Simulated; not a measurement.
## VMo2 in the C11b ordering: electron–phonon coupling and resistivity

Wanted: the electron–phonon coupling λ, α²F(ω) and the phonon-limited resistivity of VMo2 in the C11b ordering, on meshes from cheap to dear.

Calculated with an electronic-structure code; DFT PBE, scalar-relativistic, plane waves, PAW, in the first sound run; inputs show where later runs differ.

The structure was built from a prototype and need not be the compound's stable phase.

## 1. The starting structure

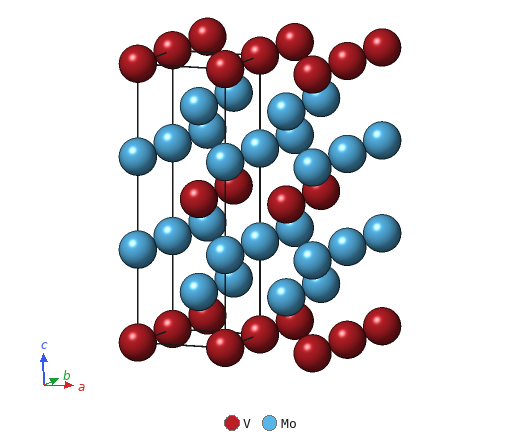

Start, viewed slightly off an axis; vanadium red, molybdenum blue. 2×2×1 cells are drawn. This picture shows the conventional cell, with its axes. Some periodic images of atoms are drawn too.

As a file:

```cif
data_structure
_symmetry_space_group_name_H-M 'P 1'
_symmetry_Int_Tables_number 1
_cell_length_a 3.1079
_cell_length_b 3.1079
_cell_length_c 5.1538
_cell_angle_alpha 72.452
_cell_angle_beta 72.452
_cell_angle_gamma 90.000
_cell_volume 45.03
loop_
_atom_site_label
_atom_site_type_symbol
_atom_site_fract_x
_atom_site_fract_y
_atom_site_fract_z
_atom_site_occupancy
V1 V 0.00000 0.00000 0.00000 1
Mo2 Mo 0.66667 0.66667 0.66667 1
Mo3 Mo 0.33333 0.33333 0.33333 1
```

## 2. Relaxing cell and atoms

The structure is brought to rest under this functional.

input.yaml reads:

```yaml
crystal:
  lattice:
    - [3.10787, 0.0, 0.0]
    - [0.0, 3.10787, 0.0]
    - [1.55393, 1.55393, 4.6618]
  atoms:
    - { symbol: V, position: [0.0, 0.0, 0.0] }
    - { symbol: Mo, position: [0.66666667, 0.66666667, 0.66666667] }
    - { symbol: Mo, position: [0.33333333, 0.33333333, 0.33333333] }
kpoints:
  mp_grid: { grid: [10, 10, 10] }
hamiltonian:
  xc: pbe
scf:
  occupations: { method: gaussian, width: 0.1 }
output:
  forces: true
  stress: true
  eigenvalues: true
relax:
  adjacent_minimum: "off"
  f_tol: 0.005
  max_steps: 80
  cell: { stress_tol: 0.05 }
```

On the command line:

```sh
> dft run input.yaml --threads 4 --pin off --max-ram 8192MiB --backend cpu --events-out ev --progress --plain --runs-dir out
```

Numbers of over 12 decimals in the logs are rounded to 6 here.

What it wrote:

```text
Engine: dft, x86_64-unknown-linux-gnu
Pseudopotentials: kind: paw
Pseudopotential: V, paw, valence charge 13, recommended cutoff 420 eV (normal), V.paw
Pseudopotential: Mo, paw, valence charge 14, recommended cutoff 420 eV (normal), Mo.paw
Functional definition: PBE
  parameter kappa = 0.804
  parameter beta = 0.066725
  exchange = pbe_x(kappa = kappa, mu = beta*pi^2/3)
  correlation = pbe_c(beta = beta)
Crystal: 3 atoms, lattice volume = 45.028 Å³
Basis set: ecut = 420 eV, 891 PW (Γ), exchange–correlation on 48×48×72 points (8 copies of the dense FFT grid, shifted against one another)
Bands: 25, of which v1, the nominal top of the filled ones, is band 21 counted from 1 (20 counted from 0)
Symmetry: 16 space group operations
Space group: I4/mmm (ITA 139), of the structure as read, at distance tolerance 3.6e-5 Å
k-points: 102 of 1000
Non-local potential: V, projectors of the file, l = 0: 3, l = 1: 2, l = 2: 3, l = 3: 1
Non-local potential: Mo, projectors of the file, l = 0: 3, l = 1: 2, l = 2: 2, l = 3: 1
PAW form: soft (Blöchl's): semilocal exchange-correlation on the pseudo side does not see the compensation charge
PAW one-centre angular grid: V, 590 points (default); XC on 64 Gauss nodes
PAW one-centre angular grid: Mo, 590 points (default); XC on 64 Gauss nodes
Initial density: superposition of atomic densities (neutral atoms: chi_scale 0, normalization atom), corrected by the library's trained network
Initial wavefunctions: pseudopotential atomic-orbital guess
Functional: x = pbe(κ = 0.804, μ = 0.219515), c = pbe(β = 0.066725)
SCF iter   1: F=—  HF=-12824.821286 eV  |F-HF|=—  |Δ(HF+E_count)|=         —  Δρ=3.90e-3  dr2=6.73e-3  ethr=1.77e-3  ⟨swp⟩=4.6  Hψ=8899  notcnv=0
preconditioner: auto → Kerker (q_TF=auto, 2.686 Å⁻¹)  [metal: Δε(μ)=0.014 eV  Ē_g=3.877 eV  σ=0.100 eV  W_gap=0.08  n_scr=10 (ndim 8)  ℏωp=22.8 eV  f_vac=0.000  D(μ)=1.40/eV (n_scr^D=10)]
SCF iter   2: F=—  HF=-12824.823397 eV  |F-HF|=—  |Δ(HF+E_count)|=   2.11e-3  Δρ=2.16e-3  dr2=2.12e-3  ethr=1.64e-5  ⟨swp⟩=2.0  Hψ=4115  notcnv=0
SCF iter   3: F=—  HF=-12824.823386 eV  |F-HF|=—  |Δ(HF+E_count)|=   1.07e-5  Δρ=2.61e-4  dr2=2.09e-5  ethr=5.16e-6  ⟨swp⟩=1.5  Hψ=2640  notcnv=0
SCF iter   4: F=—  HF=-12824.823382 eV  |F-HF|=—  |Δ(HF+E_count)|=   4.82e-6  Δρ=7.25e-5  dr2=2.14e-6  ethr=5.09e-8  ⟨swp⟩=2.7  Hψ=3814  notcnv=0
iter 5 did not close the SCF: its close was put off for the readings that it lacked (scf_convergence_deferred on its scf_iter line)
SCF iter   5: F=-12824.823382 eV  HF=-12824.823382 eV  |F-HF|=2.26e-8  |Δ(HF+E_count)|=   1.97e-8  Δρ=1.42e-5  dr2=7.14e-8  ethr=5.22e-9  ⟨swp⟩=1.1  Hψ=2535  notcnv=0
SCF iter   6: F=-12824.823382 eV  HF=-12824.823382 eV  |F-HF|=4.92e-9  |Δ(HF+E_count)|=   8.12e-9  Δρ=3.61e-6  dr2=7.16e-9  ethr=1.74e-10  ⟨swp⟩=2.6  Hψ=8000  notcnv=0
SCF 1 converged in 6 iterations: F = -12824.823382 eV  dr2 = 7.16e-9
  greatest PAW one-centre occupation: 1.000 electrons in one spin orbital (limit 2), on the V atom at site 0 (counted from 0), in its partial waves of l = 0
relax step   1: F+E_penalty+E_count = -12824.82338168 eV  Δ(F+E_penalty+E_count) = +0.000e0 eV  max|allowed force component| = 2.593e-1 eV/Å  Δτ_max = 0.0000 Å  P = -1.002 GPa  Ω = 45.028 Å³  (6 SCF iters, dr2 threshold 1.00e-7 eV, accepted)
Crystal: 3 atoms, lattice volume = 44.578 Å³
Initial density: handed on by an earlier stage of this run
Initial wavefunctions: those handed on with the density
iter 1 solved again at ethr=2.30e-4 eV; its pass at ethr=3.10e-3 eV (dr2=9.43e-2 eV) is discarded
SCF iter   1: F=—  HF=-12824.829892 eV  |F-HF|=—  |Δ(HF+E_count)|=         —  Δρ=1.05e-2  dr2=9.35e-2  ethr=2.30e-4  ⟨swp⟩=1.0  Hψ=12811  notcnv=0
preconditioner: auto → Kerker (q_TF=auto, 2.691 Å⁻¹)  [metal: Δε(μ)=0.009 eV  Ē_g=3.889 eV  σ=0.100 eV  W_gap=0.05  n_scr=10 (ndim 8)  ℏωp=22.9 eV  f_vac=0.000  D(μ)=1.37/eV (n_scr^D=10)]
SCF iter   2: F=—  HF=-12824.825506 eV  |F-HF|=—  |Δ(HF+E_count)|=   4.39e-3  Δρ=4.93e-3  dr2=2.25e-2  ethr=2.28e-4  ⟨swp⟩=1.0  Hψ=2550  notcnv=0
SCF iter   3: F=—  HF=-12824.823953 eV  |F-HF|=—  |Δ(HF+E_count)|=   1.55e-3  Δρ=5.04e-4  dr2=2.12e-4  ethr=5.50e-5  ⟨swp⟩=1.5  Hψ=2658  notcnv=0
SCF iter   4: F=—  HF=-12824.823922 eV  |F-HF|=—  |Δ(HF+E_count)|=   3.04e-5  Δρ=1.51e-4  dr2=1.02e-5  ethr=5.18e-7  ⟨swp⟩=2.4  Hψ=3230  notcnv=0
SCF iter   5: F=—  HF=-12824.823920 eV  |F-HF|=—  |Δ(HF+E_count)|=   2.12e-6  Δρ=3.04e-5  dr2=6.19e-7  ethr=2.49e-8  ⟨swp⟩=2.0  Hψ=3393  notcnv=0
SCF iter   6: F=-12824.823920 eV  HF=-12824.823920 eV  |F-HF|=2.49e-8  |Δ(HF+E_count)|=   4.02e-8  Δρ=7.91e-6  dr2=3.56e-8  ethr=7.32e-10  ⟨swp⟩=5.3  Hψ=10016  notcnv=0
SCF 2 converged in 6 iterations: F = -12824.823920 eV  dr2 = 3.56e-8
relax step   2: F+E_penalty+E_count = -12824.82392027 eV  Δ(F+E_penalty+E_count) = -5.386e-4 eV  max|allowed force component| = 2.451e-1 eV/Å  Δτ_max = 0.0223 Å  P = +0.915 GPa  Ω = 44.578 Å³  energy of the carried Pulay correction = +1.709e-4 eV  (6 SCF iters, dr2 threshold 3.00e-7 eV, accepted)
Crystal: 3 atoms, lattice volume = 44.787 Å³
iter 1 solved again at ethr=5.31e-5 eV; its pass at ethr=3.10e-3 eV (dr2=2.18e-2 eV) is discarded
SCF iter   1: F=—  HF=-12824.828535 eV  |F-HF|=—  |Δ(HF+E_count)|=         —  Δρ=5.01e-3  dr2=2.17e-2  ethr=5.31e-5  ⟨swp⟩=1.0  Hψ=11519  notcnv=0
preconditioner: auto → Kerker (q_TF=auto, 2.688 Å⁻¹)  [metal: Δε(μ)=0.017 eV  Ē_g=3.901 eV  σ=0.100 eV  W_gap=0.10  n_scr=10 (ndim 8)  ℏωp=22.9 eV  f_vac=0.000  D(μ)=1.42/eV (n_scr^D=10)]
SCF iter   2: F=—  HF=-12824.827570 eV  |F-HF|=—  |Δ(HF+E_count)|=   9.65e-4  Δρ=2.36e-3  dr2=5.22e-3  ethr=5.29e-5  ⟨swp⟩=1.0  Hψ=2550  notcnv=0
SCF iter   3: F=—  HF=-12824.827228 eV  |F-HF|=—  |Δ(HF+E_count)|=   3.43e-4  Δρ=2.37e-4  dr2=3.41e-5  ethr=1.27e-5  ⟨swp⟩=1.6  Hψ=2664  notcnv=0
SCF iter   4: F=—  HF=-12824.827216 eV  |F-HF|=—  |Δ(HF+E_count)|=   1.13e-5  Δρ=5.97e-5  dr2=1.75e-6  ethr=8.30e-8  ⟨swp⟩=2.3  Hψ=3593  notcnv=0
iter 5 did not close the SCF: its close was put off for the readings that it lacked (scf_convergence_deferred on its scf_iter line)
SCF iter   5: F=-12824.827216 eV  HF=-12824.827216 eV  |F-HF|=1.44e-7  |Δ(HF+E_count)|=   4.00e-7  Δρ=1.65e-5  dr2=1.99e-7  ethr=4.26e-9  ⟨swp⟩=2.1  Hψ=3583  notcnv=0
SCF iter   6: F=-12824.827216 eV  HF=-12824.827216 eV  |F-HF|=2.19e-9  |Δ(HF+E_count)|=   1.27e-8  Δρ=3.06e-6  dr2=4.23e-9  ethr=4.87e-10  ⟨swp⟩=2.3  Hψ=8370  notcnv=0
SCF 3 converged in 6 iterations: F = -12824.827216 eV  dr2 = 4.23e-9
relax step   3: F+E_penalty+E_count = -12824.82721577 eV  Δ(F+E_penalty+E_count) = -3.295e-3 eV  max|allowed force component| = 4.069e-3 eV/Å  Δτ_max = 0.0105 Å  P = -0.016 GPa  Ω = 44.787 Å³  energy of the carried Pulay correction = +9.125e-5 eV  (6 SCF iters, dr2 threshold 3.00e-7 eV, accepted)
[...]
relax step   4: F+E_penalty+E_count = -12824.82722485 eV  Δ(F+E_penalty+E_count) = -9.083e-6 eV  max|allowed force component| = 1.412e-2 eV/Å  Δτ_max = 0.0009 Å  P = -0.027 GPa  Ω = 44.793 Å³  energy of the carried Pulay correction = +8.911e-5 eV  (6 SCF iters, dr2 threshold 2.31e-7 eV, accepted)
[...]
relax step   5: F+E_penalty+E_count = -12824.82728083 eV  Δ(F+E_penalty+E_count) = -5.598e-5 eV  max|allowed force component| = 4.288e-5 eV/Å  Δτ_max = 0.0007 Å  P = -0.004 GPa  Ω = 44.786 Å³  energy of the carried Pulay correction = +9.181e-5 eV  (6 SCF iters, dr2 threshold 1.10e-7 eV, accepted)
Initial wavefunctions: pseudopotential atomic-orbital guess (no wavefunctions were taken with the density)
iter 1 solved again at ethr=2.92e-8 eV; its pass at ethr=3.10e-3 eV (dr2=1.20e-5 eV) is discarded
SCF iter   1: F=—  HF=-12824.827183 eV  |F-HF|=—  |Δ(HF+E_count)|=         —  Δρ=1.28e-5  dr2=9.58e-9  ethr=2.92e-8  ⟨swp⟩=3.1  Hψ=15947  notcnv=0
preconditioner: auto → Kerker (q_TF=auto, 2.688 Å⁻¹)  [metal: Δε(μ)=0.007 eV  Ē_g=3.891 eV  σ=0.100 eV  W_gap=0.04  n_scr=10 (ndim 8)  ℏωp=22.9 eV  f_vac=0.000  D(μ)=1.42/eV (n_scr^D=10)]
SCF iter   2: F=—  HF=-12824.827184 eV  |F-HF|=—  |Δ(HF+E_count)|=   7.38e-7  Δρ=6.97e-6  dr2=3.43e-9  ethr=2.34e-11  ⟨swp⟩=2.0  Hψ=4657  notcnv=0
SCF iter   3: F=—  HF=-12824.827184 eV  |F-HF|=—  |Δ(HF+E_count)|=   2.25e-9  Δρ=7.48e-7  dr2=2.01e-10  ethr=8.36e-12  ⟨swp⟩=2.2  Hψ=4687  notcnv=0
SCF iter   4: F=—  HF=-12824.827184 eV  |F-HF|=—  |Δ(HF+E_count)|=  9.09e-12  Δρ=3.00e-7  dr2=3.57e-11  ethr=1.00e-12  ⟨swp⟩=1.0  Hψ=2550  notcnv=0
iter 5 did not close the SCF: its close was put off for the readings that it lacked (scf_convergence_deferred on its scf_iter line)
SCF iter   5: F=-12824.827184 eV  HF=-12824.827184 eV  |F-HF|=0.00e0  |Δ(HF+E_count)|=  1.82e-12  Δρ=5.33e-8  dr2=1.25e-12  ethr=1.00e-12  ⟨swp⟩=1.0  Hψ=2550  notcnv=0
iter 6 did not close the SCF: its close was put off for the readings that it lacked (scf_convergence_deferred on its scf_iter line)
SCF iter   6: F=-12824.827184 eV  HF=-12824.827184 eV  |F-HF|=1.82e-12  |Δ(HF+E_count)|=    0.00e0  Δρ=7.07e-9  dr2=2.55e-14  ethr=1.00e-12  ⟨swp⟩=1.0  Hψ=2550  notcnv=0
iter 7 did not close the SCF: its close was put off for the readings that it lacked (scf_convergence_deferred on its scf_iter line)
SCF iter   7: F=-12824.827184 eV  HF=-12824.827184 eV  |F-HF|=0.00e0  |Δ(HF+E_count)|=    0.00e0  Δρ=1.98e-9  dr2=1.61e-15  ethr=1.00e-12  ⟨swp⟩=1.0  Hψ=2550  notcnv=0
iter 8 did not close the SCF: its close was put off for the readings that it lacked (scf_convergence_deferred on its scf_iter line)
SCF iter   8: F=-12824.827184 eV  HF=-12824.827184 eV  |F-HF|=1.82e-12  |Δ(HF+E_count)|=  1.82e-12  Δρ=5.44e-10  dr2=7.66e-17  ethr=1.00e-12  ⟨swp⟩=1.0  Hψ=2550  notcnv=0
SCF iter   9: F=-12824.827184 eV  HF=-12824.827184 eV  |F-HF|=3.64e-12  |Δ(HF+E_count)|=  1.82e-12  Δρ=1.24e-10  dr2=1.17e-17  ethr=1.00e-12  ⟨swp⟩=1.0  Hψ=5508  notcnv=0
SCF 6 converged in 9 iterations: F = -12824.827184 eV  dr2 = 1.17e-17
relax step   6: F+E_penalty+E_count = -12824.82718361 eV  Δ(F+E_penalty+E_count) = +9.722e-5 eV  max|allowed force component| = 4.409e-5 eV/Å  Δτ_max = 0.0000 Å  P = -0.003 GPa  Ω = 44.786 Å³  stress off target by 6.26e-3 GPa  SCF on the basis re-selected at this cell (its energy is not comparable with the rows above)  (9 SCF iters)
basis re-selected at this cell: Δ(F+E_penalty+E_count) = +9.722e-5 eV, ΔP = +0.001 GPa vs the last step (what re-selecting the basis moved, of the pressure what is left beyond the Pulay correction that the steps carried, after the strain that the cell walked since its last selection, with what the two solves' SCF thresholds leave and, on support functions, any second-order correction that the steps lacked; it is no m [...]
SCF converged after 9 iterations
Free energy (F): -12824.827184 eV
Harris-Foulkes:  -12824.827184 eV  (|F-HF|=3.64e-12)
Internal energy: -12824.820062 eV  (E = F + TS)
E sigma→0 (E₀):  -12824.823623 eV
Entropy (-TS):   -0.007122 eV (-2.374 meV/atom)
Fermi energy:    19.510641 eV
--- Per-component energies (eV) ---
  E_band       = -253.506378
  E_kinetic    = 1218.562234
  E_local      = -2466.375268  (includes V_loc(G=0)·N_el)
  E_nonlocal   = 239.329225
  E_hartree    = 931.965666
  E_xc         = -497.911214
  E_vxc        = -624.049927  (∫ρ·V_xc dr)
  E_paw        = -7514.800534  (= ΣΔE_a)
  E_vpaw       = -484.904302  (= ΣTr[D̂ρ^β])
  E_aug_tail   = 0.000328  (compensation charges beyond the density's cutoff)
  E_ewald      = -4735.590499
  E_smearing   = -0.007122  (= −TS)
  E_closure    = -0.000000  (closes the sum)
  Σ components = -12824.827184   (vs F -12824.827184, Δ=0.00e0)
--- Forces (eV/Å), atoms counted from 1 ---
  atom   1  V      0.00000000     0.00000000     0.00000000
  atom   2  Mo     0.00000000     0.00000000    -0.00004409
  atom   3  Mo    -0.00000000    -0.00000000     0.00004409
  max |Σ_I F_I| component: 2.17e-19 eV/Å
--- Stress (GPa, compression-positive) ---
       -0.006258       0.000000      -0.000000
        0.000000      -0.006258      -0.000000
       -0.000000      -0.000000       0.004678
  P = ⅓ Tr σ = -0.0026 GPa (-0.026 kbar)
--- Band table (eV; the first three rows and the last of 102) ---
  k-point 0: bands = [... 17 lower, 18.9087, 18.9087, 18.9354, 20.7081, 20.7081, 20.7164, 20.7164, 21.5356]
  k-point 1: bands = [... 17 lower, 18.8903, 18.8903, 18.9749, 20.1887, 20.1887, 21.3347, 21.3347, 21.4448]
  k-point 2: bands = [... 17 lower, 18.8395, 18.8395, 19.0921, 19.7840, 19.7840, 21.1307, 21.1471, 21.6671]
  k-point 101: bands = [... 17 lower, 17.7787, 17.8894, 19.8527, 20.4698, 21.4947, 21.6235, 21.7894, 22.4375]
--- Relaxed structure (5 steps of the walk, 5 accepted, 1 SCFs on fresh bases) ---
  F+E_penalty+E_count = -12824.82718361 eV   max|allowed force component| = 4.409e-5 eV/Å   (the final SCF, on the basis selected at the relaxed cell)
  cell:  # Å, volume = 44.7856 Å³
    - [3.103401, -4.462529537063704e-13, 1.6642721103376036e-6]
    - [-4.4625295362333914e-13, 3.103401, 1.6642721103359542e-6]
    - [1.551698, 1.551698, 4.650104]
  atoms:
    - { symbol: V, position: [0, 0, 1.240381738079261e-19] }
    - { symbol: Mo, position: [0.665422, 0.665422, 0.669156] }
    - { symbol: Mo, position: [0.334578, 0.334578, 0.330844] }
```

It took 6.5 s on 4 threads of Intel Xeon 6975P-C (Granite Rapids), shared host; peak memory 0.55 GiB; 23 s of CPU time.

This run has no spin polarisation, although V can carry a moment.

The steps of the relaxation:

```csv
step,energy less that of the first step (eV),largest force component (eV/Å),pressure (GPa),volume (Å³)
1,0.0000,0.2593,-1.00,45.03
2,-0.0005,0.2451,0.92,44.58
3,-0.0038,0.0041,-0.02,44.79
4,-0.0038,0.0141,-0.03,44.79
5,-0.0039,0.0000,0.00,44.79
6*,-0.0038,0.0000,0.00,44.79
```

Relaxation steps marked * repeat the geometry before them on a plane-wave basis chosen anew for their cell, so energy and pressure can jump there.

The run keeps the 16 symmetry operations that it works with, so distortions that break them were not tested.

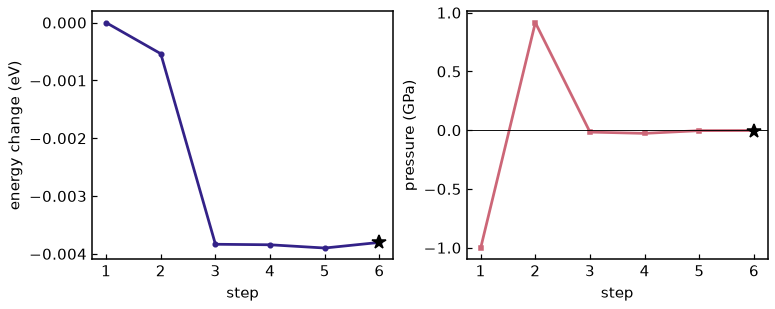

Energy and pressure along the relaxation. Stars mark steps on a basis chosen anew.

```csv
"conventional cell, symmetrised",before,after,change
a (Å),3.108,3.103,-0.1 %
b (Å),3.108,3.103,-0.1 %
c (Å),9.324,9.300,-0.3 %
volume (Å³/atom),15.01,14.93,-0.5 %
```

The atoms that moved most (Å, as changes of fractional coordinates times the final cell):

```
atom     dx     dy      dz  length
 Mo2  0.000  0.000   0.012   0.012
 Mo3  0.000  0.000  -0.012   0.012
```

The relaxed structure:

```cif
data_structure
_symmetry_space_group_name_H-M 'P 1'
_symmetry_Int_Tables_number 1
_cell_length_a 3.1034
_cell_length_b 3.1034
_cell_length_c 5.1419
_cell_angle_alpha 72.436
_cell_angle_beta 72.436
_cell_angle_gamma 90.000
_cell_volume 44.79
loop_
_atom_site_label
_atom_site_type_symbol
_atom_site_fract_x
_atom_site_fract_y
_atom_site_fract_z
_atom_site_occupancy
V1 V 0.00000 0.00000 0.00000 1
Mo2 Mo 0.66542 0.66542 0.66916 1
Mo3 Mo 0.33458 0.33458 0.33084 1
```

This step gave:

| Quantity | Value |
| --- | --- |
| pressure | -0.002613 GPa |
| volume per atom | 14.93 Å³ |
| metallic on mesh | yes |
| gap on the k-mesh | 0 eV |

The largest force is now 4.4e-5 eV/Å and the largest stress component 0.0063 GPa.

## 3. Relaxing tightly for phonons

No force is left; the cell is relaxed once more with another smearing and tight thresholds.

input.yaml reads:

```yaml
crystal:
  lattice:
    - [3.1034014897, 0.0, 1.6643e-06]
    - [0.0, 3.1034014897, 1.6643e-06]
    - [1.5516982511, 1.5516982511, 4.6501040346]
  atoms:
    - { symbol: V, position: [0.0, 0.0, 0.0] }
    - { symbol: Mo, position: [0.6654219511, 0.6654219511, 0.6691560977] }
    - { symbol: Mo, position: [0.3345780489, 0.3345780489, 0.3308439023] }
kpoints:
  mp_grid: { grid: [10, 10, 10] }
hamiltonian:
  xc: pbe
scf:
  occupations: { method: methfessel_paxton, width: 0.2 }
output:
  forces: true
  stress: true
  eigenvalues: true
relax:
  adjacent_minimum: "off"
  f_tol: 0.001
  max_steps: 60
  cell: { stress_tol: 0.01 }
```

What it wrote:

```text
[the first part of the log is left out]
  E_vxc        = -624.050391  (∫ρ·V_xc dr)
  E_paw        = -7514.793661  (= ΣΔE_a)
  E_vpaw       = -484.893853  (= ΣTr[D̂ρ^β])
  E_aug_tail   = 0.000328  (compensation charges beyond the density's cutoff)
  E_ewald      = -4735.593397
  E_smearing   = 0.001580  (= −TS)
  E_closure    = 0.000000  (closes the sum)
  Σ components = -12824.823400   (vs F -12824.823400, Δ=0.00e0)
--- Forces (eV/Å), atoms counted from 1 ---
  atom   1  V     -0.00000000    -0.00000000     0.00000000
[...]
0.000000       0.000000       0.000106
  P = ⅓ Tr σ = 0.0001 GPa (0.001 kbar)
--- Band table (eV; the first three rows and the last of 102) ---
[...]
--- Relaxed structure (3 steps of the walk, 2 accepted, 1 SCFs on fresh bases) ---
[...]
cell:  # Å, volume = 44.7855 Å³
    - [3.103503, -4.462788387385499e-13, 1.664348471960009e-6]
    - [-4.462788387385435e-13, 3.103503, 1.6643484719599978e-6]
    - [1.551749, 1.551749, 4.649790]
  atoms:
    - { symbol: V, position: [0, 0, 0] }
    - { symbol: Mo, position: [0.665421, 0.665421, 0.669157] }
    - { symbol: Mo, position: [0.334579, 0.334579, 0.330843] }
```

Run time: 4 s. Hardware: 4 threads; peak memory 0.54 GiB; 14 s of CPU time.

Little changed from the start: no atom moved by 0.005 Å and no cell edge by 0.1 %.

This step gave:

| Property | Result |
| --- | --- |
| pressure | 1.48e-4 GPa |

The largest force is now 6.0e-5 eV/Å and the largest stress component 1.7e-4 GPa, small enough for phonons.

(Continued in part 2 of 5.)

[Logs are printed without paths, hosts, clocks, repeated set-up lines and the standing remarks that a program may print on its own settings, such as how far it seeks lower states.]

[Hosts, paths, dates, database ids (printed as entryN), source tags and the programs' standing remarks are cut or masked in the printed files.]
